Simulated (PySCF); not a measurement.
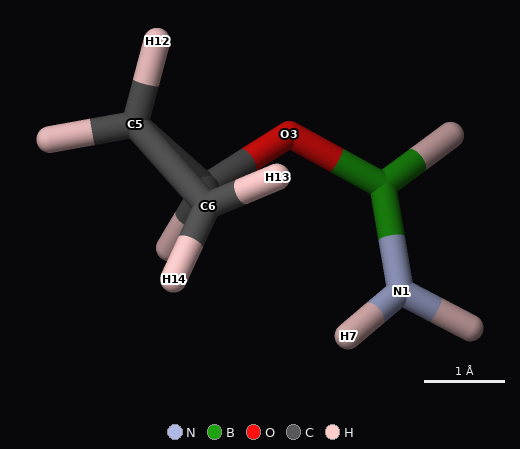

Fig. 1: The input geometry (stick view, seen at a tilt; atoms are numbered from 1 in the order of the input).

# NMR shielding calculation, with input and output: C3H8BNO

C3H8BNO, SMILES NBOC1CC1, computed with GIAO WP04/pcSseg-1 NMR shielding, non-relativistic, gas phase (PySCF 2.14.0).

The geometry comes from this level: PBE0-D3(BJ)/def2-SVP. Figures and captions count atoms from 1; the log counts them from 0 in places.

Input:
```
{"job": {"kind": "nmr", "xc": "WP04", "basis": "pcSseg-1", "pop": false}, "charge": 0, "multiplicity": 1}
N      2.158215    -0.287964    -0.227684
B      1.601275     0.908072     0.246193
O      0.262110     1.190908     0.163792
C     -0.611022     0.301737    -0.441932
C     -2.000710     0.242883     0.086333
C     -1.065364    -0.917018     0.307663
H      1.609930    -1.044416    -0.614757
H      3.145489    -0.483983    -0.152083
H      2.305557     1.752196     0.749778
H     -0.473379     0.209927    -1.527633
H     -2.828670     0.132097    -0.618154
H     -2.208090     0.884618     0.946222
H     -0.665437    -1.049194     1.316485
H     -1.234398    -1.847342    -0.242523
```

The first line tells a small driver script what to run in PySCF; the rest is the geometry in Å.

Launch command:
```bash
OMP_NUM_THREADS=1 python <driver script> task.json out
```

Output:
```
coarse grid: 11456 points
cycle   1  E = -280.2035532542  dE =  7.541e-01  |g| = 1.049e+00  |ddm| = 3.237e+00
cycle   2  E = -279.8901241136  dE =  3.134e-01  |g| = 1.628e+00  |ddm| = 1.897e+00
cycle   3  E = -280.4041661500  dE = -5.140e-01  |g| = 2.318e-01  |ddm| = 1.377e+00
cycle   4  E = -280.4133030192  dE = -9.137e-03  |g| = 8.247e-02  |ddm| = 1.787e-01
cycle   5  E = -280.4145952121  dE = -1.292e-03  |g| = 2.254e-02  |ddm| = 5.856e-02
cycle   6  E = -280.4147098391  dE = -1.146e-04  |g| = 5.952e-03  |ddm| = 1.947e-02
cycle   7  E = -280.4147174296  dE = -7.591e-06  |g| = 1.528e-03  |ddm| = 4.823e-03
final grid: 110008 points
cycle   8  E = -280.4761725781  dE = -6.158e-05  |g| = 1.030e-02  |ddm| = 3.483e-02
cycle   9  E = -280.4761413046  dE =  3.127e-05  |g| = 1.617e-02  |ddm| = 1.664e-02
cycle  10  E = -280.4761954661  dE = -5.416e-05  |g| = 1.912e-03  |ddm| = 1.030e-02
cycle  11  E = -280.4761962210  dE = -7.549e-07  |g| = 2.360e-04  |ddm| = 1.505e-03
cycle  12  E = -280.4761962311  dE = -1.006e-08  |g| = 7.992e-05  |ddm| = 2.407e-04
cycle  13  E = -280.4761962325  dE = -1.442e-09  |g| = 2.739e-05  |ddm| = 7.579e-05
cycle  14  E = -280.4761962326  dE = -1.429e-10  |g| = 8.560e-06  |ddm| = 2.151e-05
```

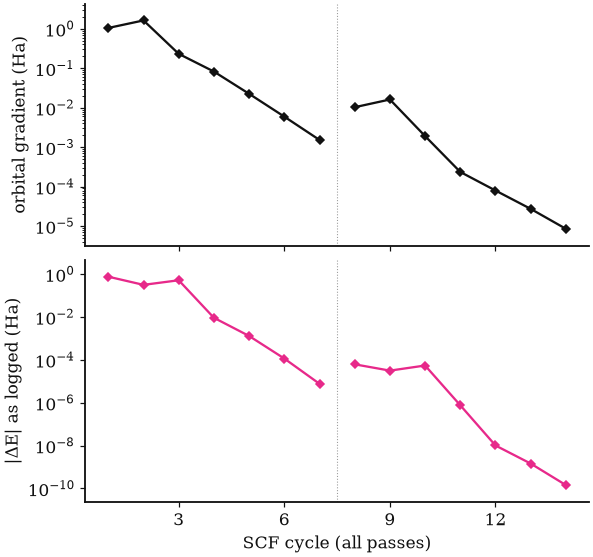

Fig. 2: Convergence of the self-consistent field: orbital gradient and size of the energy change against the SCF cycle. The dotted line marks the change from a coarse to the final integration grid. The first 7 cycles use a coarse grid, the final grid takes over at cycle 8, and the field converges after 14 cycles in all.

```
converged SCF energy = -280.4761962326

GIAO shielding tensors (ppm)
atom      isotropic    diamagn.    paramagn.     s11        s22        s33       span
  0 N      176.292     322.464    -146.172    113.510    201.855    213.511    100.000
  1 B       68.514     196.884    -128.370     42.733     69.167     93.642     50.910
  2 O      202.620     396.409    -193.788    113.352    185.995    308.514    195.163
  3 C      124.270     248.093    -123.824     82.781     99.000    191.028    108.247
  4 C      163.591     256.206     -92.615    132.492    157.653    200.628     68.135
  5 C      162.093     254.908     -92.815    128.740    157.600    199.939     71.199
  6 H       28.680      35.060      -6.380     22.560     29.109     34.372     11.812
  7 H       28.867      29.828      -0.961     24.180     25.514     36.907     12.726
  8 H       27.989      30.085      -2.096     25.168     27.644     31.156      5.988
  9 H       28.551      32.303      -3.752     23.268     27.678     34.707     11.439
 10 H       31.004      30.077       0.927     25.764     27.395     39.852     14.088
 11 H       30.771      31.049      -0.278     25.720     28.420     38.171     12.451
 12 H       31.119      32.799      -1.680     27.501     28.253     37.603     10.102
 13 H       31.155      31.736      -0.581     26.692     27.139     39.634     12.942
```

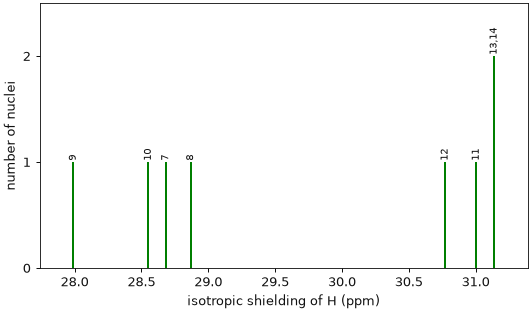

Fig. 3: Isotropic shieldings of the hydrogen nuclei in this fixed geometry, labelled by atom number; shielding grows to the right, so chemical shift grows to the left. The least shielded is H9 (28.0 ppm), the most shielded H14 (31.2 ppm).

Results in brief:

```csv
quantity,value
outcome,converged
total energy,−280.476196 hartree
HOMO,−8.64 eV
LUMO,−0.51 eV
dipole moment,2.59 D
"isotropic shielding, N",176.3 ppm
"isotropic shielding, B",68.5 ppm
"isotropic shielding, O",202.6 ppm
"isotropic shielding, C",124.3 to 163.6 ppm
"isotropic shielding, H",28.0 to 31.2 ppm
hardware,"1 CPU thread, shared host"
wall time,10 s
peak memory,0.71 GiB
```

Hardware: one thread of Arm Neoverse V1. The machine was shared with other jobs.
